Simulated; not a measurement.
Single-point calculation of FeN$_{2}$

- system: FeN$_{2}$ (3 atoms in the cell)
- method: DFT, PBE, plane waves, PAW, Ueff = 1 eV on Fe d

The structure was built on a prototype by a generator; it need not be a known phase. The run did not end well. Figures and captions count atoms from 1; the log counts them from 0 in places.

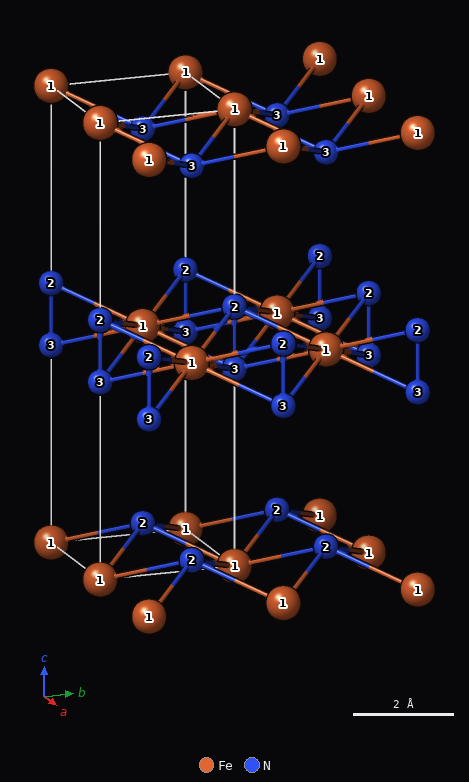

The structure (ball-and-stick view of the cell 2 times as large as that of the calculation, set on its symmetry axes, repeated 2 × 2 × 1, seen slightly off an axis; atoms are numbered from 1 in the order of the input).

**The input**
```yaml
crystal:
  lattice:
    - [-1.4431822712, 1.4431822712, 4.7950869778]
    - [1.4431822712, -1.4431822712, 4.7950869778]
    - [1.4431822712, 1.4431822712, -4.7950869778]
  atoms:
    - { symbol: Fe, position: [0.0, 0.0, 0.0], spin: 2.91 }
    - { symbol: "N", position: [0.5679973385, 0.5679973385, 0.0] }
    - { symbol: "N", position: [0.4320026615, 0.4320026615, 0.0] }
basis:
  ecutwfc: 420
  ecutrho_ratio: 9
kpoints:
  mp_grid: { grid: [22, 22, 22] }
hamiltonian:
  xc: pbe
  hubbard: { sites: [{ species: Fe, l: d, u_eff: 1.0 }], double_counting: fll }
scf:
  occupations: { method: cold, width: 0.005 }
output:
  forces: true
  eigenvalues: true
  stress: true
magnetization:
  spin_polarized: true
```

Command:
```bash
dft run input.yaml --threads 1 --pin off --max-ram 2560MiB --backend cpu --events-out ev --progress --plain --runs-dir out
```

**Output**
```
basis.fft_grid_basis auto: the FFT boxes are laid along the combinations [[1, 0, 1], [0, 1, 1], [0, 0, 1]] of the cell's own vectors, 2.886, 2.886 and 5.211 Å long. The dense box has 30×30×54 points. Along the cell's own vectors, as sized, it would have 54×54×54, 3.24 times as many. Of the 16 symmetry operations that the crystal satisfies within crystal.symmetry.tolerance (time reversal apart; of a slab, those that keep its plane) the dense box along the cell's own vectors carries 16, and the one as laid loses 12 of those. basis.fft_grid_basis: typed keeps the cell's own vectors: state it where this run's energies or levels are differenced outside the engine with another run's, or held beside a run that keeps those vectors.
Fe: projections on atomic orbitals take those of the free atom [Ne] 3s2 3p6 3d6 4s2, of charge +0.00 (hamiltonian.pseudopotentials.projection_atoms); the dataset's partial waves leave at most 1.1e-6 of an orbital's norm unspanned inside its sphere
N: projections on atomic orbitals take those of the free atom [He] 2s2 2p3, of charge +0.00 (hamiltonian.pseudopotentials.projection_atoms); the dataset's partial waves leave at most 9.3e-9 of an orbital's norm unspanned inside its sphere
Engine: dft, x86_64-unknown-linux-gnu
Pseudopotentials: kind: paw
Pseudopotential: Fe, paw, valence charge 16, recommended cutoff 420 eV (normal), Fe.paw
Pseudopotential: N, paw, valence charge 5, recommended cutoff 420 eV (normal), N.paw
Functional definition: PBE
  parameter kappa = 0.804
  parameter beta = 0.06672455060314922
  exchange = pbe_x(kappa = kappa, mu = beta*pi^2/3)
  correlation = pbe_c(beta = beta)
Crystal: 3 atoms, lattice volume = 39.948 Å³
Basis set: ecut = 420 eV, 781 PW (Γ), FFT grids on a1+a3, a2+a3, a3, exchange–correlation on 60×60×108 points (8 copies of the dense FFT grid, shifted against one another)
Bands: 19, of which v1, the nominal top of the filled ones, is band 13 counted from 1 (12 counted from 0)
Symmetry: 16 space group operations
Space group: I4/mmm (ITA 139), of the structure as read, at distance tolerance 3.4e-5 Å
Magnetic group: BNS 139.531 (UNI 1191), of the structure as read, at distance tolerance 3.4e-5 Å
k-points: 834 of 10648
Non-local potential: Fe, projectors of the file, l = 0: 3, l = 1: 2, l = 2: 3, l = 3: 1
Non-local potential: N, projectors of the file, l = 0: 2, l = 1: 2, l = 2: 1
PAW form: soft (Blöchl's): semilocal exchange-correlation on the pseudo side does not see the compensation charge
PAW one-centre angular grid: Fe, 590 points (default); XC on 64 Gauss nodes
PAW one-centre angular grid: N, 110 points (default); XC on 64 Gauss nodes
Initial density: superposition of atomic densities (chi_scale 0.1, normalization cell, long waves kept (reshape's long-wave potential 0.04 eV rms))
Starting moments: Σ|m| = 2.91 μB on 1 of 3 sites
Initial wavefunctions: pseudopotential atomic-orbital guess
Functional: x = pbe(κ = 0.804, μ = 0.2195149727645171), c = pbe(β = 0.06672455060314922)
SCF iter   1: F=—  HF=-5247.977020 eV  |F-HF|=—  |Δ(HF+E_count)|=         —  Δρ=1.84e-1 (↑9.36e-2 ↓1.84e-1)  dr2=2.78e1  dr2_m=1.06e0  M=1.727 μB ∫|m|=1.901 μB  β_m=0.30  ethr=3.10e-3  ⟨swp⟩=5.9  Hψ=143426  notcnv=0
preconditioner: auto → none  [metal: Δε(μ)=0.000 eV  Ē_g=12.100 eV  σ=0.005 eV  W_gap=0.01  n_scr=10 (ndim 8)  ℏωp=24.9 eV  f_vac=0.200  D(μ)=6.88/eV (n_scr^D=120)  sad-step TF]
SCF iter   2: F=—  HF=-5245.973082 eV  |F-HF|=—  |Δ(HF+E_count)|=    2.00e0  Δρ=1.37e-1 (↑4.58e-2 ↓1.37e-1)  dr2=8.55e0  dr2_m=1.23e0  M=3.227 μB ∫|m|=3.570 μB  β_m=1.00  ethr=3.10e-3  ⟨swp⟩=3.3  Hψ=85367  notcnv=0  defer=2624
SCF iter   3: F=—  HF=-5245.009239 eV  |F-HF|=—  |Δ(HF+E_count)|=   9.64e-1  Δρ=2.61e-2 (↑2.61e-2 ↓2.47e-2)  dr2=4.13e-1  dr2_m=2.01e-2  M=3.061 μB ∫|m|=3.381 μB  β_m=0.30  ethr=3.10e-3  ⟨swp⟩=3.0  Hψ=77467  notcnv=0  defer=2398
SCF iter   4: F=—  HF=-5245.178032 eV  |F-HF|=—  |Δ(HF+E_count)|=   1.69e-1  Δρ=2.50e-2 (↑8.20e-3 ↓2.50e-2)  dr2=2.08e-1  dr2_m=6.32e-2  M=2.942 μB ∫|m|=3.198 μB  β_m=0.30  ethr=1.59e-3  ⟨swp⟩=2.2  Hψ=59765  notcnv=0  defer=2461
SCF iter   5: F=—  HF=-5245.286475 eV  |F-HF|=—  |Δ(HF+E_count)|=   1.08e-1  Δρ=1.18e-2 (↑9.45e-3 ↓1.18e-2)  dr2=1.40e-1  dr2_m=5.15e-3  M=3.106 μB ∫|m|=3.356 μB  β_m=1.00  ethr=7.99e-4  ⟨swp⟩=2.2  Hψ=43597  notcnv=0  defer=2460
SCF iter   6: F=—  HF=-5245.330858 eV  |F-HF|=—  |Δ(HF+E_count)|=   4.44e-2  Δρ=1.50e-2 (↑3.10e-3 ↓1.50e-2)  dr2=8.02e-2  dr2_m=2.15e-2  M=2.971 μB ∫|m|=3.201 μB  β_m=0.30  ethr=5.37e-4  ⟨swp⟩=2.0  Hψ=52055  notcnv=0  defer=2399
SCF iter   7: F=—  HF=-5245.353277 eV  |F-HF|=—  |Δ(HF+E_count)|=   2.24e-2  Δρ=4.34e-3 (↑1.82e-3 ↓4.34e-3)  dr2=1.44e-3  dr2_m=3.11e-3  M=3.029 μB ∫|m|=3.241 μB  β_m=1.00  ethr=3.08e-4  ⟨swp⟩=2.0  Hψ=41199  notcnv=0  defer=2401
SCF iter   8: F=—  HF=-5245.368000 eV  |F-HF|=—  |Δ(HF+E_count)|=   1.47e-2  Δρ=2.35e-3 (↑7.27e-4 ↓2.35e-3)  dr2=3.41e-3  dr2_m=3.52e-4  M=3.021 μB ∫|m|=3.215 μB  β_m=0.30  ethr=5.55e-6  ⟨swp⟩=2.9  Hψ=61915  notcnv=0  defer=2402
SCF iter   9: F=—  HF=-5245.374652 eV  |F-HF|=—  |Δ(HF+E_count)|=   6.65e-3  Δρ=2.61e-3 (↑5.39e-4 ↓2.61e-3)  dr2=1.88e-3  dr2_m=5.23e-4  M=3.028 μB ∫|m|=3.215 μB  β_m=0.30  ethr=5.55e-6  ⟨swp⟩=2.1  Hψ=37458  notcnv=0  defer=2402
Mixer restart at iter 9: flushing history
spin-set hold released at iteration 9 (site moments contracting): the magnetisation degrees of freedom join the quasi-Newton model from the next iteration; the mixer history was flushed
SCF iter  10: F=—  HF=-5245.378751 eV  |F-HF|=—  |Δ(HF+E_count)|=   4.10e-3  Δρ=2.09e-3 (↑1.33e-3 ↓2.09e-3)  dr2=3.21e-3  dr2_m=2.59e-4  M=3.041 μB ∫|m|=3.227 μB  β_m=0.38  ethr=5.55e-6  ⟨swp⟩=2.9  Hψ=54668  notcnv=0  defer=2402
SCF iter  11: F=—  HF=-5245.382972 eV  |F-HF|=—  |Δ(HF+E_count)|=   4.22e-3  Δρ=6.85e-3 (↑2.13e-3 ↓6.85e-3)  dr2=2.60e-2  dr2_m=2.80e-3  M=2.984 μB ∫|m|=3.181 μB  β_m=0.12  ethr=5.55e-6  ⟨swp⟩=2.9  Hψ=71277  notcnv=0  defer=2422  recentre
SCF iter  12: F=—  HF=-5245.381224 eV  |F-HF|=—  |Δ(HF+E_count)|=   1.75e-3  Δρ=1.38e-3 (↑5.49e-4 ↓1.38e-3)  dr2=1.29e-4  dr2_m=2.72e-4  M=3.029 μB ∫|m|=3.210 μB  β_m=0.22  ethr=5.55e-6  ⟨swp⟩=3.1  Hψ=61691  notcnv=0  defer=2422
SCF iter  13: F=—  HF=-5245.383348 eV  |F-HF|=—  |Δ(HF+E_count)|=   2.12e-3  Δρ=1.57e-3 (↑3.20e-4 ↓1.57e-3)  dr2=2.17e-4  dr2_m=3.11e-4  M=3.027 μB ∫|m|=3.198 μB  β_m=0.58  ethr=4.96e-7  ⟨swp⟩=2.2  Hψ=59380  notcnv=0  defer=2422
SCF iter  14: F=-5245.383068 eV  HF=-5245.383731 eV  |F-HF|=6.63e-4  |Δ(HF+E_count)|=   3.83e-4  Δρ=1.82e-3 (↑5.12e-4 ↓1.82e-3)  dr2=9.83e-4  dr2_m=3.83e-4  M=3.010 μB ∫|m|=3.178 μB  β_m=0.55  ethr=4.96e-7  ⟨swp⟩=2.6  Hψ=59614  notcnv=0  defer=2422
SCF iter  15: F=-5245.383456 eV  HF=-5245.383787 eV  |F-HF|=3.31e-4  |Δ(HF+E_count)|=         —  Δρ=1.04e-3 (↑1.81e-4 ↓1.04e-3)  dr2=3.93e-4  dr2_m=1.13e-4  M=3.017 μB ∫|m|=3.183 μB  β_m=0.55  ethr=4.96e-7  ⟨swp⟩=2.2  Hψ=57115  notcnv=0  defer=2422
Mixer restart at iter 15: flushing history
iteration 15: the input's own smearing fills from here on; a Gaussian of 0.005 eV has filled iterations ahead of it
SCF iter  16: F=—  HF=-5245.384410 eV  |F-HF|=—  |Δ(HF+E_count)|=   6.23e-4  S|Δr|=    0.00e0  Δρ=2.75e-3 (↑1.57e-3 ↓2.75e-3)  dr2=6.81e-3  dr2_m=1.90e-4  M=3.036 μB ∫|m|=3.201 μB  β_m=0.25  ethr=4.96e-7  ⟨swp⟩=3.0  Hψ=66263  notcnv=0  defer=2422  recentre
SCF iter  17: F=—  HF=-5245.383769 eV  |F-HF|=—  |Δ(HF+E_count)|=   6.40e-4  S|Δr|=    0.00e0  Δρ=7.02e-4 (↑1.51e-4 ↓7.02e-4)  dr2=1.47e-4  dr2_m=5.91e-5  M=3.018 μB ∫|m|=3.183 μB  β_m=0.13  ethr=4.96e-7  ⟨swp⟩=2.8  Hψ=66169  notcnv=0  defer=2424
SCF iter  18: F=—  HF=-5245.383760 eV  |F-HF|=—  |Δ(HF+E_count)|=   9.38e-6  S|Δr|=    0.00e0  Δρ=2.44e-4 (↑2.37e-4 ↓2.44e-4)  dr2=3.75e-6  dr2_m=1.76e-5  M=3.019 μB ∫|m|=3.185 μB  β_m=0.43  ethr=4.96e-7  ⟨swp⟩=2.1  Hψ=41324  notcnv=0  defer=2424
SCF iter  19: F=-5245.383765 eV  HF=-5245.383765 eV  |F-HF|=4.89e-7  |Δ(HF+E_count)|=   4.56e-6  S|Δr|=    0.00e0  Δρ=1.54e-4 (↑8.08e-5 ↓1.54e-4)  dr2=2.21e-6  dr2_m=4.75e-6  M=3.019 μB ∫|m|=3.183 μB  β_m=0.42  ethr=1.44e-8  ⟨swp⟩=2.2  Hψ=47204  notcnv=0  defer=2424
SCF iter  20: F=-5245.383766 eV  HF=-5245.383767 eV  |F-HF|=1.16e-6  |Δ(HF+E_count)|=   2.24e-6  S|Δr|=    0.00e0  Δρ=6.09e-5 (↑3.72e-5 ↓6.09e-5)  dr2=1.76e-6  dr2_m=3.39e-7  M=3.019 μB ∫|m|=3.182 μB  β_m=0.71  ethr=8.50e-9  ⟨swp⟩=2.5  Hψ=51511  notcnv=0  defer=2424
iter 21 met the thresholds in force, and the SCF goes on: an eigenvalue changes by 0.62 meV, over its tolerance of 0.50 meV (output.eigenvalues, Limitations)
SCF iter  21: F=-5245.383767 eV  HF=-5245.383767 eV  |F-HF|=2.91e-8  |Δ(HF+E_count)|=   1.90e-7  S|Δr|=    0.00e0  Δρ=1.15e-5 (↑8.90e-6 ↓1.15e-5)  dr2=5.39e-8  dr2_m=7.48e-9  M=3.019 μB ∫|m|=3.182 μB  β_m=0.77  ethr=3.85e-10  ⟨swp⟩=7.6  Hψ=159659  notcnv=0
iter 22 met the thresholds in force, and the SCF goes on: an eigenvalue changes by 0.86 meV, over its tolerance of 0.50 meV (output.eigenvalues, Limitations)
SCF iter  22: F=-5245.383767 eV  HF=-5245.383767 eV  |F-HF|=2.21e-8  |Δ(HF+E_count)|=   5.09e-9  S|Δr|=    0.00e0  Δρ=8.32e-6 (↑3.67e-6 ↓8.32e-6)  dr2=3.30e-8  dr2_m=4.77e-9  M=3.019 μB ∫|m|=3.182 μB  β_m=1.00  ethr=2.07e-10  ⟨swp⟩=2.5  Hψ=110771  notcnv=0
```

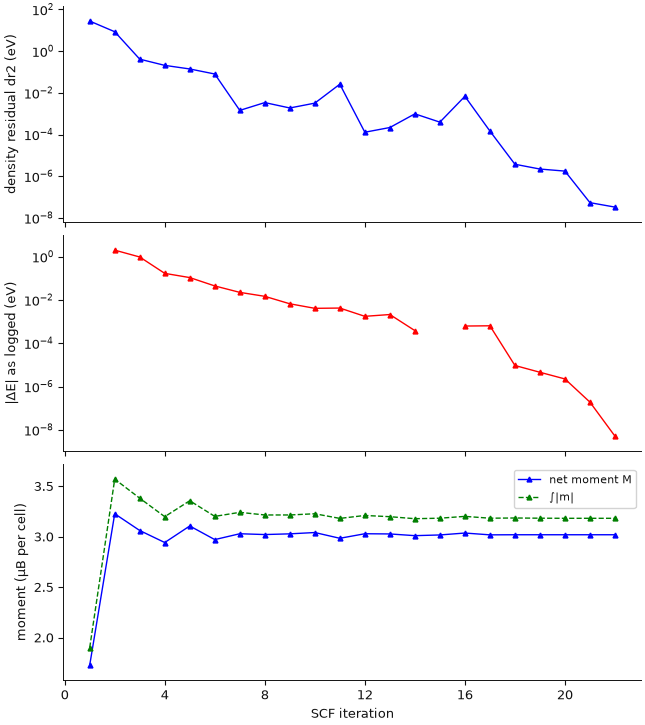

Convergence of the self-consistent field: density residual dr2, size of the energy change and magnetic moment against the SCF iteration. The run ended after 22 iterations. The net moment goes from 1.7 to 3.0 μB per cell.

```
Mixer restart at iter 22: flushing history
Error: SIGTERM received: cancelled by the caller after 22 completed SCF iterations
```

**What the run reported**

| quantity | value |
| --- | --- |
| outcome | stopped at the time limit |
| space group (tolerance 0.01 Å) | I4/mmm (139) |
| hardware | 1 thread of Intel Xeon @ 2.90GHz (Ice Lake), 192 GiB of memory available, shared host |
| wall time | 3.2 min |
| peak memory | 1.4 GiB |

**Diagnosis**

Settings chosen away from the usual ones: basis.ecutrho_ratio set to 9; scf.occupations.method set to cold (from gaussian); scf.occupations.width set to 0.005 (from 0.1); hamiltonian.hubbard set to {"sites": [{"species": "Fe", "l": "d", "u_eff": 1.0}], "double_counting": "fll"}. The run was cut off by its time limit, so the output is incomplete.
